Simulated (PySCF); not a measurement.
CHF3 (SMILES FC(F)F)

Input

```
{"job": {"kind": "sp", "xc": "wB97X", "basis": "ma-def2-TZVP", "d3": "d3bj", "grid": 2}, "charge": 0, "multiplicity": 1}
F      1.093976    -0.615787    -0.387668
C      0.004663     0.005413     0.048346
F     -1.061182    -0.686886    -0.335459
F     -0.048296     1.209793    -0.507323
H      0.028082     0.093173     1.147734
```

Launched as:

```sh
OMP_NUM_THREADS=1 python redox_run.py task.json out
```

Geometry: PBE0-D3(BJ)/def2-SVP.

The calculation used DFT single point, gas phase, functional wB97X (PySCF).

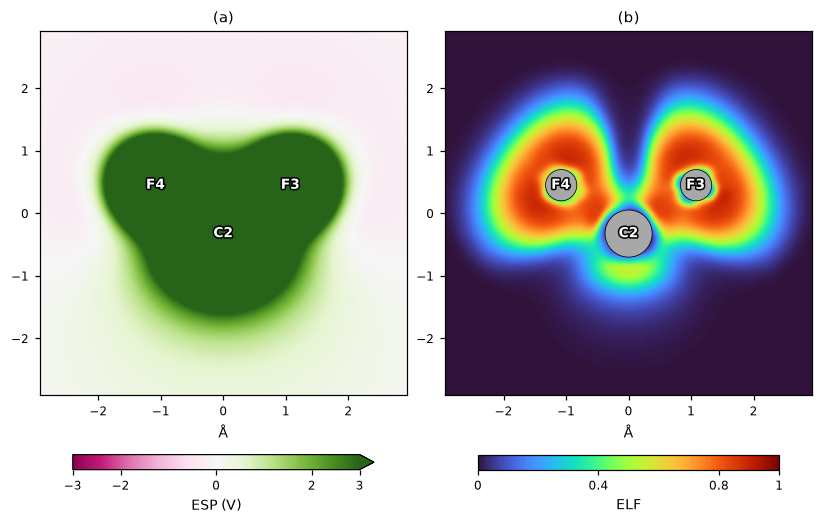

Figure 1. (a) electrostatic potential; (b) ELF on the plane of atoms F3, C2 and F4. Grey discs cover the atomic cores in the ELF map.

### Interpret the plot.

Atoms in the plane: C and F. C–F (1.33 Å): the ELF peaks at about 0.85 between the atoms (a shared but strongly polarised pair). The ELF also peaks beside F4 and F3, away from the bonds: lone-pair regions. In this plane, outside the dense part of the molecule, the potential is most negative (−0.4 V) near F3 and F4.

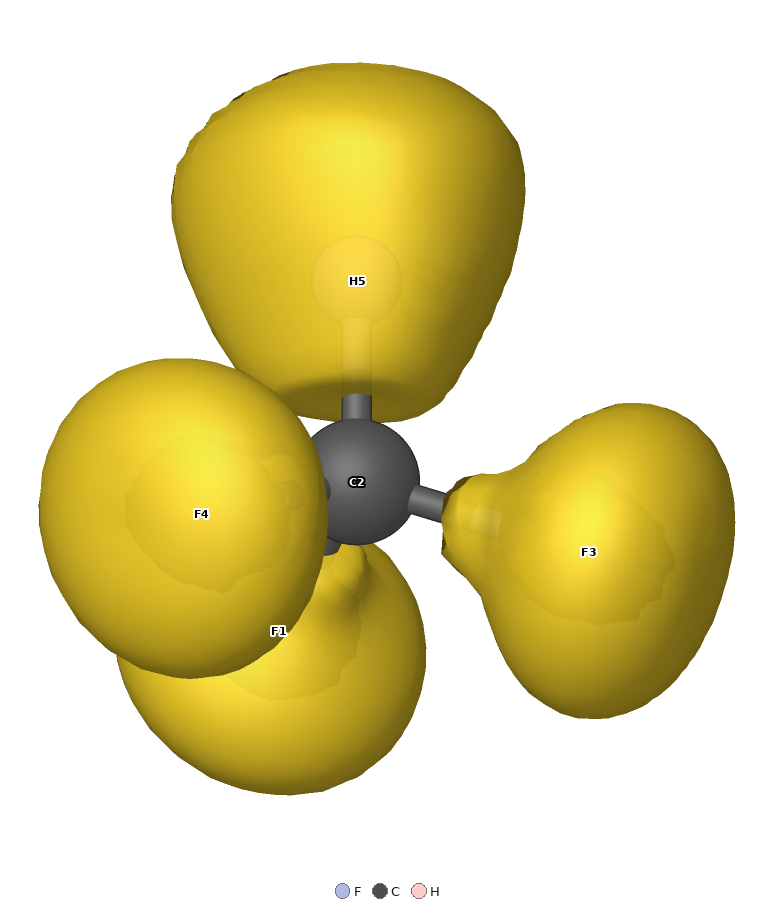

Figure 2. Isosurface of the ELF at 0.75 (yellow), seen from one side. Core shells and regions of very low density are left out.

### Describe the localisation domains.

The surface consists of one region around a hydrogen nucleus and three regions on F in which the atom's valence shell and bonds are merged. Along the contacts the grid gives the following. C–H (1.10 Å): the ELF is about 1 at the midpoint: an ordinary covalent bond to hydrogen.

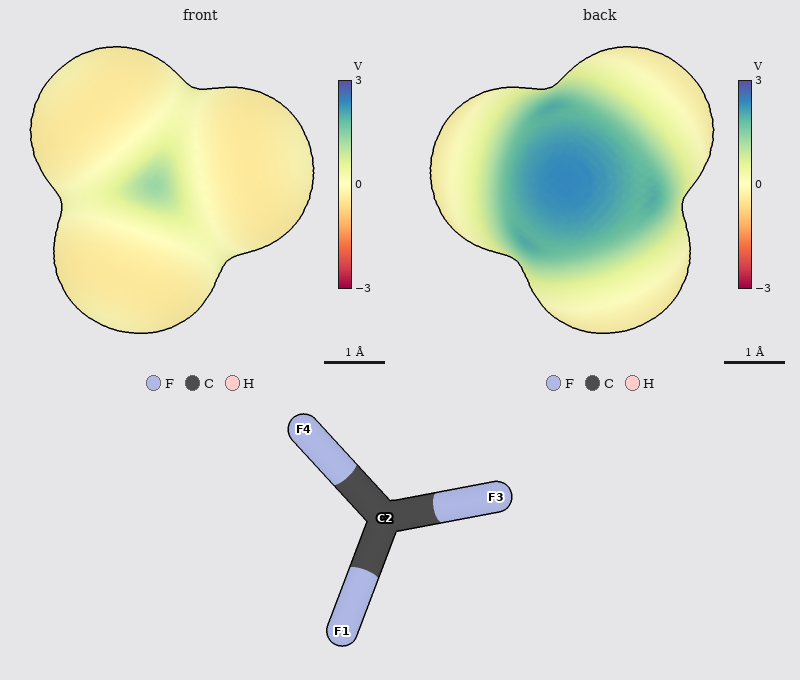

Figure 3. The electrostatic potential painted on the density surface at 0.004 e/bohr³, seen from the front and from behind; red is negative and blue positive. The bare structure is drawn below in the same view.

### Describe the electrostatic potential map.

The most negative region (about −0.4 V) lies over F1, F3 and F4, the most positive (about +2.4 V) over H5.

The PySCF run behind this (5 atoms in its input) needed 4.1 s of wall time on one thread of Arm Neoverse V1, with a peak memory of 0.53 GiB. The host was shared, so the time is rough.
